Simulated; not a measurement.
# Scatterers in a Pb chain started as a zigzag, part 2 of 5

Aim: how strongly do single defects scatter electrons in this chain?

DFT PBE, plane waves, PAW; relaxation of a chain's period (the session's first sound run).

So far. Step 2 (The relaxed wire): The cell's length comes to 4.896 Å with no moment.

### Step 3. The perfect wire

This step: DFT PBE, plane waves, PAW; channels and complex bands of a perfect chain.

At the relaxed period the Bloch states of the perfect chain are found at each energy: those that move forward count the open channels, and those that decay describe how a disturbance dies away inside the wire itself. An energy step of 0.035 eV is under the 0.039 eV that the program asks for its thermal average at 300 K.

input.yaml

```yaml
crystal:
  lattice:
    - [9.0, 0.0, 0.0]
    - [0.0, 7.5, 0.0]
    - [0.0, 0.0, 4.8961924835]
  atoms:
    - { symbol: Pb, position: [0.412626798, 0.5, 0.0] }
    - { symbol: Pb, position: [0.587373202, 0.5, 0.5] }
kpoints:
  mp_grid: { grid: [1, 1, 17] }
scf:
  occupations: { method: fermi_dirac, width: 0.05 }
hamiltonian:
  xc: pbe
output:
  transmission:
    e_range: [-2, 2]
    de: 0.035
    kmesh: [1, 1]
    reduced_basis: true
    leads: [[0, 0]]
```

The run is started by

```sh
dft run input.yaml --threads 4 --pin off --max-ram 8192MiB --backend cpu --events-out ev --progress --plain --runs-dir out
```

Numbers of over 12 decimals in the logs are rounded to 6 here.

Log:

```text
[...]
Crystal: 2 atoms, lattice volume = 330.493 Å³
Basis set: ecut = 420 eV, 6439 PW (Γ)
Bands: 18, of which v1, the nominal top of the filled ones, is band 14 counted from 1 (13 counted from 0)
Symmetry: 8 space group operations
[...]
k-points: 9 of 17
[...]
SCF iter   1: F=—  HF=-23810.680556 eV  |F-HF|=—  |Δ(HF+E_count)|=         —  Δρ=1.39e-3  dr2=1.93e-2  ethr=1.77e-3  ⟨swp⟩=7.6  Hψ=939  notcnv=0
[...]
SCF iter   7: F=-23810.676441 eV  HF=-23810.676441 eV  |F-HF|=8.25e-9  |Δ(HF+E_count)|=   1.34e-7  Δρ=1.46e-6  dr2=9.38e-9  ethr=3.57e-10  ⟨swp⟩=4.2  Hψ=499  notcnv=0
SCF 1 converged in 7 iterations: F = -23810.676441 eV  dr2 = 9.38e-9
[...]
transmission: 7 of 42 steps passed
transmission: 14 of 42 steps passed
[...]
transmission: 42 of 42 steps passed
SCF converged after 7 iterations
Free energy (F): -23810.676441 eV
[...]
Internal energy: -23810.660246 eV  (E = F + TS)
E sigma→0 (E₀):  -23810.668343 eV
Entropy (-TS):   -0.016194 eV (-8.097 meV/atom)
Fermi energy:    -1.215643 eV
[...]
--- Band table (eV; the first three rows and the last of 9) ---
  k-point 0: bands = [... 10 lower, -10.8369, -7.1050, -1.9635, -1.9427, -0.3126, -0.0624, 1.2808, 1.7784]
  k-point 1: bands = [... 10 lower, -10.8146, -7.1478, -2.0728, -1.9205, -0.3281, 0.1447, 1.2570, 1.7607]
  k-point 2: bands = [... 10 lower, -10.7477, -7.2748, -2.2902, -1.8541, -0.3831, 0.6512, 1.1826, 1.7038]
  k-point 8: bands = [... 10 lower, -9.4668, -9.1326, -2.1515, -1.8837, -0.6230, -0.3146, 2.1894, 2.4883]
--- Transmission ---
  basis      : 595 plane waves across, 7 finite elements along
  points     : 1, standing for a mesh of 1 x 1
  filling    : by the input's occupations and mesh, since the crystals that have channels conduct as metals do. If one of these is a semiconductor, that mesh has misplaced its level
  energies   : 115 from -2.000000 to 1.990000 eV about the Fermi level, 0.035000 eV apart; the leads are filled to 0.000000 eV, and channels, transmission and decay are at -0.005000 eV
  crystal 0  : Pb2, at the sites [0, 0], period 4.8962 Å: whole cells are its period
    offset         : up to 0.0000 Å between an atom of the period and one for which it stands
    filled         : 4.1 meV under the level at which it is neutral
    channels       : 2.000000e0 a spin
    conductance    : 2.2957e14 S/m² at 300 K; may be off by some 0.0 % by where its bands' edges are placed, 0.0 % from the distance to neutral
```

Wall time 54 s (4 threads of Arm Neoverse N1, shared host); peak memory 0.83 GiB.

Numbers from this step:

| Property | Result |
| --- | --- |
| energy at zero smearing | -23810.6683 eV |
| channels at the energy nearest the Fermi level, one spin | 2 |
| conductance of the lead as this run defines it | 2.000 G₀ |
| band gap | 0 eV |

Table of open channels of the lead, one spin by energy, zero at the Fermi level:

```tsv
energy (eV)	open channels of the lead, one spin
-1.510	0
-0.985	2
-0.495	2
-0.005	2
0.485	2
1.010	1
1.500	2
```

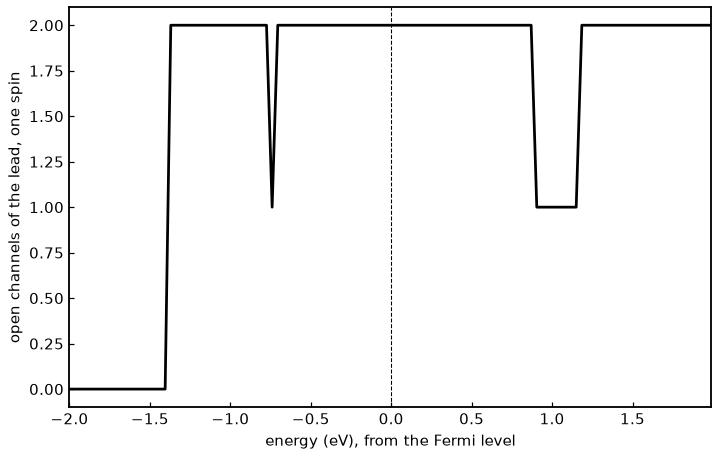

Open channels of the lead, one spin against energy.

The slowest values at each energy, most degenerate partners merged, listed up to 1.5 1/Å. The Im kz of the slowest decaying states by energy, zero at the Fermi level:

```tsv
energy (eV)	decay 1 (Å⁻¹)	decay 2 (Å⁻¹)	decay 3 (Å⁻¹)	decay 4 (Å⁻¹)
-2.0000	0.262	0.557	0.939	1.20
-1.7550	0.206	0.503	0.910	1.17
-1.5100	0.120	0.441	0.880	1.15
-1.2650	0.367	0.847	1.12	1.21
-0.9850	0.256	0.808	1.09	1.18
-0.7400	0.0189	0.0576	0.771	1.06
-0.4950	0.0937	0.731	1.03	1.12
-0.2500	0.115	0.688	0.995	1.09
-0.0050	0.123	0.641	0.963	1.06
0.2400	0.121	0.588	0.929	1.02
0.4850	0.112	0.526	0.893	0.988
0.7650	0.0921	0.433	0.851	0.947
1.0100	0.0589	0.253	0.812	0.909
1.2550	0.280	0.770	0.869	0.965
1.5000	0.282	0.726	0.827	0.935
1.7450	0.272	0.679	0.781	0.905
```

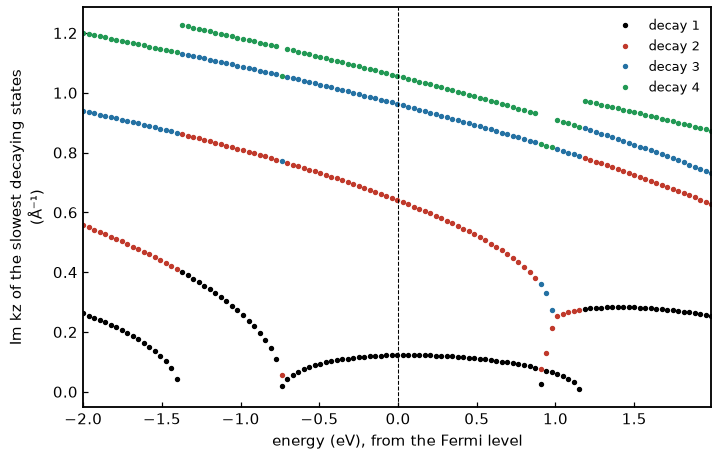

Im kz of the slowest decaying states, plotted against energy.

By hand: the program gives 2.2957 × 10^14 S/m² over the cell's cross-section of 67.50 Å² = 6.750 × 10^-19 m², so one cell conducts 1.550 × 10^-4 S. Divided by G0 = 2e²/h = 7.748 × 10^-5 S this is 2.00 G0, a resistance of 6.45 kΩ.

At the computed energy nearest the Fermi level there are 2 channels a spin, and the thermal average gives 2.00 G₀.

### Step 4. Relaxing the junction, 16 atoms

This step: DFT PBE, plane waves, PAW; relaxation of a junction in a chain, ends held.

System of this step: Pb chain started as a zigzag, NO placed at the side, top site. The cell holds 16 atoms: 14 Pb, 1 N and 1 O. Cell: a = 9.000 Å, b = 7.500 Å, c = 34.273 Å, α = 90.0°, β = 90.0°, γ = 90.0°. Regions: held atoms, 12 atoms (12 Pb); free atoms, 4 atoms (2 Pb, 1 N and 1 O). Vacuum lies along a and b. The structure's axis is c.

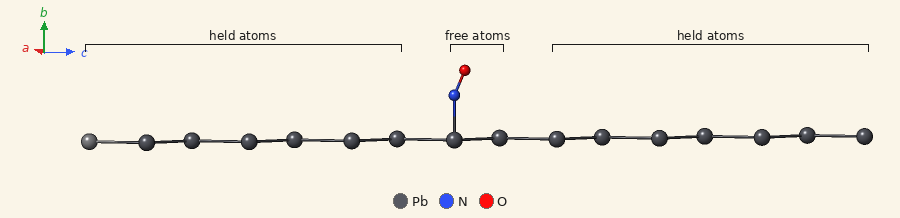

The cell of this step (lead dark grey, nitrogen blue, oxygen red). Some periodic images of atoms are drawn too.

4 atoms at the defect are free to relax, while 12 stay where the perfect chain has them, so that the ends still repeat as a lead.

input.yaml

```yaml
crystal:
  lattice:
    - [9.0, 0.0, 0.0]
    - [0.0, 7.5, 0.0]
    - [0.0, 0.0, 34.2733473845]
  atoms:
    - { symbol: Pb, position: [0.412626798, 0.5, 0.0] }
    - { symbol: Pb, position: [0.587373202, 0.5, 0.071428571] }
    - { symbol: Pb, position: [0.412626798, 0.5, 0.142857143] }
    - { symbol: Pb, position: [0.587373202, 0.5, 0.214285714] }
    - { symbol: Pb, position: [0.412626798, 0.5, 0.285714286] }
    - { symbol: Pb, position: [0.587373202, 0.5, 0.357142857] }
    - { symbol: Pb, position: [0.412626798, 0.5, 0.428571429] }
    - { symbol: Pb, position: [0.587373202, 0.5, 0.5] }
    - { symbol: Pb, position: [0.412626798, 0.5, 0.571428571] }
    - { symbol: Pb, position: [0.587373202, 0.5, 0.642857143] }
    - { symbol: Pb, position: [0.412626798, 0.5, 0.714285714] }
    - { symbol: Pb, position: [0.587373202, 0.5, 0.785714286] }
    - { symbol: Pb, position: [0.412626798, 0.5, 0.857142857] }
    - { symbol: Pb, position: [0.587373202, 0.5, 0.928571429] }
    - { symbol: "N", position: [0.412626798, 0.780653333, 0.428571429], spin: 0.3 }
    - { symbol: O, position: [0.412626798, 0.936653333, 0.443160024], spin: 0.3 }
magnetization:
  spin_polarized: true
kpoints:
  mp_grid: { grid: [1, 1, 2] }
scf:
  occupations: { method: fermi_dirac, width: 0.05 }
hamiltonian:
  xc: pbe
relax:
  constraints: [{ sites: [0, 1, 2, 3, 4, 5, 8, 9, 10, 11, 12, 13] }]
  f_tol: 0.03
  max_steps: 40
```

Log:

```text
Engine: dft, aarch64-unknown-linux-gnu
Pseudopotentials: kind: paw
Pseudopotential: Pb, paw, valence charge 14, recommended cutoff 420 eV (normal), Pb.paw
Pseudopotential: N, paw, valence charge 5, recommended cutoff 420 eV (normal), N.paw
Pseudopotential: O, paw, valence charge 6, recommended cutoff 420 eV (normal), O.paw
Functional definition: PBE
  parameter kappa = 0.804
  parameter beta = 0.066725
  exchange = pbe_x(kappa = kappa, mu = beta*pi^2/3)
  correlation = pbe_c(beta = beta)
Crystal: 16 atoms, lattice volume = 2313.451 Å³
Basis set: ecut = 420 eV, 45217 PW (Γ), exchange–correlation on 128×108×480 points (8 copies of the dense FFT grid, shifted against one another)
Bands: 125, of which v1, the nominal top of the filled ones, is band 104 counted from 1 (103 counted from 0)
Symmetry: 1 space group operations
Space group: P1 (ITA 1), of the structure as read, at distance tolerance 1.3e-4 Å
Magnetic group: BNS 1.1 (UNI 1), of the structure as read, at distance tolerance 1.3e-4 Å
k-points: 2
Non-local potential: Pb, projectors of the file, l = 0: 2, l = 1: 2, l = 2: 2, l = 3: 2
Non-local potential: N, projectors of the file, l = 0: 2, l = 1: 2, l = 2: 1
Non-local potential: O, projectors of the file, l = 0: 2, l = 1: 2, l = 2: 1
PAW form: soft (Blöchl's): semilocal exchange-correlation on the pseudo side does not see the compensation charge
PAW one-centre angular grid: Pb, 590 points (default); XC on 64 Gauss nodes
PAW one-centre angular grid: N, 110 points (default); XC on 64 Gauss nodes
PAW one-centre angular grid: O, 110 points (default); XC on 64 Gauss nodes
Initial density: superposition of atomic densities (neutral atoms: chi_scale 0, normalization atom)
Starting moments: Σ|m| = 0.6 μB on 2 of 16 sites
Initial wavefunctions: pseudopotential atomic-orbital guess
Functional: x = pbe(κ = 0.804, μ = 0.219515), c = pbe(β = 0.066725)
SCF iter   1: F=—  HF=-167626.700193 eV  |F-HF|=—  |Δ(HF+E_count)|=         —  Δρ=1.58e-2 (↑1.22e-2 ↓1.58e-2)  dr2=4.30e1  dr2_m=1.10e-1  M=0.046 μB ∫|m|=0.139 μB  β_m=0.30  ethr=3.10e-3  ⟨swp⟩=7.0  Hψ=2186  notcnv=0  defer=2
preconditioner: auto → LDOS  [metal: Δε(μ)=0.074 eV  Ē_g=14.695 eV  σ=0.050 eV  W_gap=0.36  n_scr=238 (ndim 8)  ℏωp=11.0 eV  f_vac=0.595  D(μ)=14.41/eV (n_scr^D=42)]
spin=Collinear: LDOS preconditioning applied to the charge; magnetization (m = ρ↑ − ρ↓) channel mixes plain (no charge-response kernel on spin).
SCF iter   2: F=—  HF=-167623.056025 eV  |F-HF|=—  |Δ(HF+E_count)|=    3.64e0  Δρ=5.27e-3 (↑5.27e-3 ↓5.00e-3)  dr2=6.29e0  dr2_m=1.52e-2  M=0.327 μB ∫|m|=0.469 μB  β_m=0.30  ethr=3.10e-3  ⟨swp⟩=3.0  Hψ=1088  notcnv=0  defer=20
[...]
relax step  40: F+E_penalty+E_count = -167623.56027468 eV  Δ(F+E_penalty+E_count) = -6.738e-3 eV  max|allowed force component| = 8.907e-2 eV/Å  Δτ_max = 0.0962 Å  (17 SCF iters, accepted)
Step failed. What follows is not a result of the run: it is the report of the last solve that finished, which converged after 17 SCF iterations.
Magnetization: -0.0003 μB (103.4999 up, 103.5001 down)
Absolute magnetization: 0.0009 μB (∫|ρ↑−ρ↓|, with the PAW one-centre terms)
Spin contamination: 0.0000 ħ² per cell (⟨S²⟩ above its minimum at these occupations)
Per-site moments (μB) at R_I (Å): [(-1.6032667813765087e-5, 1.200270), (-1.311018775566078e-5, 1.200270), (2.169940313632992e-5, 1.200270), (-2.799213848322931e-5, 1.200270), (-1.565184355896166e-5, 1.200270), (3.603169636997635e-6, 0.994413), (-1.5001505116331529e-6, 0.974878), (1.6543345680232388e-5, 1.232490), (-8.82883052180963e-6, 1.200270), (-1.6469163216997786e-5, 1.200270), (1.950724362539819e-5, 1.200270), (-8.32650671042014e-6, 1.200270), (-1.4434387398255403e-5, 1.200270), (2.0906415142915147e-5, 1.200270), (-3.114624405951069e-5, 0.496961), (-4.068152022684498e-5, 0.496961)]
Free energy (F): -167623.560275 eV
Harris-Foulkes:  -167623.560275 eV  (|F-HF|=1.16e-10)
Internal energy: -167623.436341 eV  (E = F + TS)
E sigma→0 (E₀):  -167623.498308 eV
Entropy (-TS):   -0.123934 eV (-7.746 meV/atom)
Fermi energy:    -1.175367 eV
--- Per-component energies (eV) ---
  E_band       = -2952.841941
  E_kinetic    = 4337.417554
  E_local      = -39167.095355  (includes V_loc(G=0)·N_el)
  E_nonlocal   = 4989.233152
  E_hartree    = 16818.732233
  E_xc         = -3198.598047
  E_vxc        = -1989.651869  (∫ρ·V_xc dr)
  E_paw        = -145973.944465  (= ΣΔE_a)
  E_vpaw       = -4760.213164  (= ΣTr[D̂ρ^β])
  E_aug_tail   = 0.003180  (compensation charges beyond the density's cutoff)
  E_ewald      = -5429.184593
  E_smearing   = -0.123934  (= −TS)
  E_closure    = 0.000000  (closes the sum)
  Σ components = -167623.560275   (vs F -167623.560275, Δ=0.00e0)
--- Forces (eV/Å), atoms counted from 1 ---
  atom   1  Pb    -0.00396319     0.00630536    -0.00941756
  atom   2  Pb     0.04648492    -0.00793545    -0.05893928
  atom   3  Pb     0.01600068     0.00145304     0.14836767
  atom   4  Pb     0.05823731     0.02005603    -0.06631582
  atom   5  Pb    -0.37944217    -0.00499410    -0.29235039
  atom   6  Pb     0.26442979     0.01282004     0.60757687
  atom   7  Pb    -0.02064041     0.01755121    -0.03962789
  atom   8  Pb     0.03069539     0.00263261    -0.00947015
[...]
atom  13  Pb     0.02179273     0.00005231    -0.05016457
  atom  14  Pb    -0.02917336    -0.00245719     0.05113576
  atom  15  N      0.06034937    -0.08907192     0.00271853
  atom  16  O     -0.00234368     0.03315127    -0.01755727
  max |Σ_I F_I| component: 7.44e-5 eV/Å
End of that report.
Error: geometry relaxation did not converge after 40 steps: max|allowed force component| = 8.91e-2 eV/Å (threshold 3.0e-2). Raise `relax.max_steps` over both its present limit and 40, loosen `relax.f_tol`, or start from a geometry closer to equilibrium. Where this run's directory can be resumed (`checkpoint.write`), a resume goes on for up to `relax.max_steps` more
```

Run time: 36 min. Hardware: 4 threads; peak memory 5 GiB.

No converged result was reached; the numbers in the log don't describe the system.

The program's message: “Error: geometry relaxation did not converge after 40 steps: max|allowed force component| = 8.91e-2 eV/Å (threshold 3.0e-2). Raise `relax.max_steps` over both its present limit and 40, loosen `relax.f_ …”

(Continued in part 3 of 5.)

[Logs are printed without paths, hosts, clocks, repeated set-up lines and the standing remarks that a program may print on its own settings, such as how far it seeks lower states.]

[Hosts, paths, dates, database ids (printed as entryN), source tags and the programs' standing remarks are cut or masked in the printed files.]
